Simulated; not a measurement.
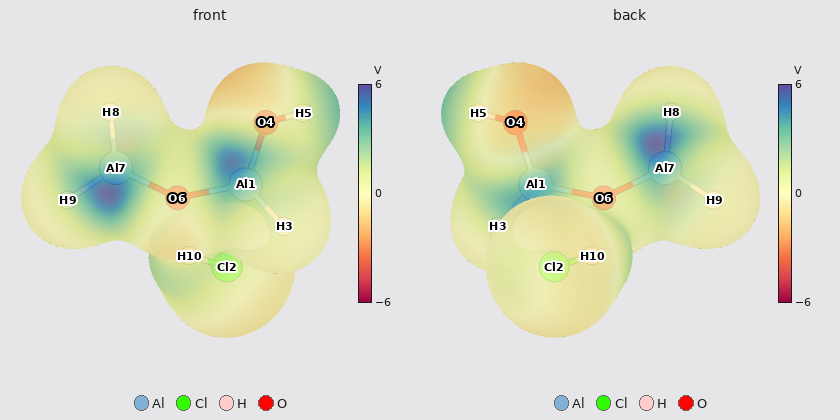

The picture shows: Al2H4O2···HCl. The electrostatic potential painted on the density surface at 0.004 e/bohr³, seen from the front and from behind; the colour scale runs from red (negative) to blue (positive).

Not at a stationary point (largest force 1.0 eV/Å).

Computed with RKS B3LYP/6-31G* in the program.

Input

```
crystal:
  periodic: [false, false, false]
  atoms:
    - { symbol: Al, position_ang: [0.0, 0.0, 0.0] }
    - { symbol: Cl, position_ang: [0.0, 0.0, 2.58] }
    - { symbol: H, position_ang: [1.351, 0.0, -0.78] }
    - { symbol: O, position_ang: [-1.5415, 0.0, -0.89] }
    - { symbol: H, position_ang: [-2.0512, -0.8467, -0.6815] }
    - { symbol: O, position_ang: [-0.2602, 1.9567, 0.6559] }
    - { symbol: Al, position_ang: [-1.7608, 2.899, 0.4873] }
    - { symbol: H, position_ang: [-3.0134, 2.2572, -0.1857] }
    - { symbol: H, position_ang: [-1.8235, 4.3665, 1.0126] }
    - { symbol: H, position_ang: [-0.186, 1.3988, 1.8287] }
basis:
  gaussian: { orbitals: "6-31G*" }
hamiltonian:
  xc: b3lyp
relax:
  f_tol: 0.15
  max_steps: 25
  restrain:
    - { distance: [0, 5], at: 1.78, k: 30.0 }
    - { distance: [9, 1], at: 1.37, k: 30.0 }
    - { distance: [0, 1], at: 3.43, k: 30.0 }
    - { distance: [9, 5], at: 2.21, k: 30.0 }
output:
  orbitals: {}
```

Command:

```sh
dft run input.yaml --threads 2 --pin off --max-ram 3072MiB --backend cpu --events-out ev --progress --plain --runs-dir out
```

The fields are those of the run's last geometry, not of the input's.

> Describe the electrostatic potential map.

The most negative region (about −1.7 V, or −39 kcal/mol for a unit charge) lies over O4, the most positive (about +5.4 V, or +125 kcal/mol for a unit charge) over Al7. Cl2 shows a σ-hole: about +0.7 V, or +16 kcal/mol for a unit charge at the tip opposite its bond, against about −0.3 V, or −7 kcal/mol for a unit charge on its flanks. O4 is a likely acceptor of a hydrogen bond.

Time and hardware: a run of the B3LYP/6-31G* relaxation behind this (10 atoms in its input) took 45 s on 2 threads of Arm Neoverse V2, with a peak memory of 0.21 GiB. The host was shared, so the time is rough. The program was a development build.
